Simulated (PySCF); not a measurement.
# doublet [B2O3]+ at 6 levels

Wanted: a comparison of 6 runs (U-wB97M-V/6-311+G**, U-wB97X/6-311+G**, UB2PLYP/6-311+G**, UBHLYP/6-311+G**, UCAM-B3LYP/6-311+G**, UTPSS/6-311+G**) of doublet [B2O3]+. Input form: a Python script.

The calculation is run with PySCF 2.14.0.

1 further run of the same task is left out (set aside as unsound or not needed). Runs told in other sessions of the task aren't counted.

## Step 1: The molecule

[B2O3]+: 5 atoms, total charge +1, spin state doublet. SMILES of the parent species: `O=BOB=O`. The shape is that of a GFN2-xTB optimisation. That shape belongs to the parent species and isn't relaxed for this state.

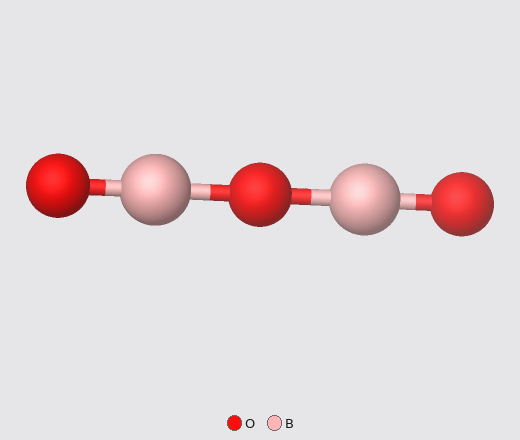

The structure, seen from a chosen angle (oxygen red, boron pink).

## Step 2: A single-point energy at U-wB97M-V/6-311+G(d,p) (run 1)

File run.py:

```python
from pyscf import gto, dft

molecule = gto.Mole()
molecule.atom = [
    ('O', (-0.951530, 0.213240, -2.280750)),
    ('B', (-0.493950, 0.113000, -1.181890)),
    ('O', (-0.000100, 0.000590, 0.000160)),
    ('B', (0.493420, -0.108740, 1.182470)),
    ('O', (0.952160, -0.218090, 2.280010)),
]
molecule.charge = 1
molecule.max_memory = 1860
molecule.spin = 1
molecule.basis = '6-311+g**'
molecule.verbose = 3
molecule.build()

mf = dft.UKS(molecule)
mf.xc = 'wb97m-v'
mf.nlcgrids.level = 1
mf.conv_tol = 1e-10
mf.grids.level = 5
mf.kernel()
if not mf.converged:
    mf = mf.newton().run(mf.mo_coeff, mf.mo_occ)

e_tot = mf.e_tot
print(f'total energy: {e_tot:.8f} hartree')
```

Run with:

```
$ OMP_NUM_THREADS=1 python run.py
```

Output:

```text
WARN: HOMO -0.489856566719419 >= LUMO -0.48985656671942

converged SCF energy = -275.071350466628  <S^2> = 0.78675894  2S+1 = 2.0364272
total energy: -275.07135047 hartree
```

Run time: 5 min. Hardware: 1 thread of Arm Neoverse V1, shared host; peak memory 0.65 GiB.

## Step 3: A single-point energy at U-wB97X/6-311+G(d,p) (run 2)

File input.py:

```python
from pyscf import gto, dft

mol = gto.Mole()
mol.atom = '''
O   -0.951530   0.213240  -2.280750
B   -0.493950   0.113000  -1.181890
O   -0.000100   0.000590   0.000160
B    0.493420  -0.108740   1.182470
O    0.952160  -0.218090   2.280010
'''
mol.max_memory = 1860
mol.charge = 1
mol.spin = 1
mol.basis = '6-311+g**'
mol.verbose = 3
mol.build()

mf = dft.UKS(mol)
mf.xc = 'wb97x'
mf.conv_tol = 1e-10
mf.grids.level = 5
mf.kernel()
if not mf.converged:
    mf = mf.newton().run(mf.mo_coeff, mf.mo_occ)

e_tot = mf.e_tot
print(f'total energy: {e_tot:.8f} hartree')
```

Run with:

```
$ OMP_NUM_THREADS=1 python input.py
```

Output:

```text
WARN: HOMO -0.497491080135679 >= LUMO -0.497491080135677

converged SCF energy = -275.058549494216  <S^2> = 0.79096249  2S+1 = 2.0405514
total energy: -275.05854949 hartree
```

Run time: 1.8 min. Hardware: 1 thread of Arm Neoverse V1, shared host; peak memory 0.58 GiB.

Runs 3 to 5 aren't shown in full; the table further down has their settings and results.

## Step 4: The energy at UTPSS/6-311+G(d,p) (run 6)

File input.py:

```python
from pyscf import gto, dft

mol = gto.M(
    atom=[
    ('O', (-0.951530, 0.213240, -2.280750)),
    ('B', (-0.493950, 0.113000, -1.181890)),
    ('O', (-0.000100, 0.000590, 0.000160)),
    ('B', (0.493420, -0.108740, 1.182470)),
    ('O', (0.952160, -0.218090, 2.280010)),
],
    max_memory=1860,
    charge=1,
    spin=1,
    basis='6-311+g**',
    verbose=4,
)

myscf = dft.UKS(mol)
myscf.xc = 'tpss'
myscf.conv_tol = 1e-10
myscf.grids.level = 5
myscf.kernel()
if not myscf.converged:
    myscf = myscf.newton().run(myscf.mo_coeff, myscf.mo_occ)

e_final = myscf.e_tot
print('E(%s) = %.9f' % ('TPSS', e_final))
```

Run with:

```
$ OMP_NUM_THREADS=1 python input.py
```

Output:

```text
PySCF version 2.14.0

[... 54 lines left out ...]
WARN: beta  nocc = 16  HOMO -0.446088159227789 >= LUMO -0.446088084586982
[... 56 lines left out ...]
SCF not converged.
[... 58 lines left out ...]
converged SCF energy = -275.202311636449  <S^2> = 0.75993257  2S+1 = 2.009908
E(TPSS) = -275.202311636
```

It took 4.8 min on 1 thread of Arm Neoverse V1, shared host; peak memory 0.97 GiB.

## Step 5: The series

| run | level | nlc grid | frozen core orbitals | energy (Eh) | HOMO energy (eV) | LUMO energy (eV) | ⟨S²⟩ | wall time |
| --- | --- | --- | --- | --- | --- | --- | --- | --- |
| 1 | U-wB97M-V/6-311+G** | 1 | – | -275.071350 | -18.09 | -13.34 | 0.787 | 5 min |
| 2 | U-wB97X/6-311+G** | – | – | -275.058549 | -18.10 | -13.35 | 0.791 | 1.8 min |
| 3 | UB2PLYP/6-311+G** | – | 5 | -274.933054 | -16.50 | -13.43 | 0.823 | 70 s |
| 4 | UBHLYP/6-311+G** | – | – | -275.018121 | -16.75 | -13.85 | 0.813 | 71 s |
| 5 | UCAM-B3LYP/6-311+G** | – | – | -275.045801 | -17.50 | -14.11 | 0.786 | 83 s |
| 6 | UTPSS/6-311+G** | – | – | -275.202312 | -15.81 | -15.36 | 0.760 | 4.8 min |

## Step 6: Outcome

| quantity | value |
| --- | --- |
| run 6: total energy | -275.20231 Eh |
| run 6: HOMO energy (highest over α and β) | -15.81 eV |
| run 6: LUMO energy (lowest over α and β) | -15.36 eV |
| run 6: ⟨S²⟩ | 0.760 |

In words: Totals of different functionals can't be ranked against each other. All runs together took 15 min, the longest 5 min.
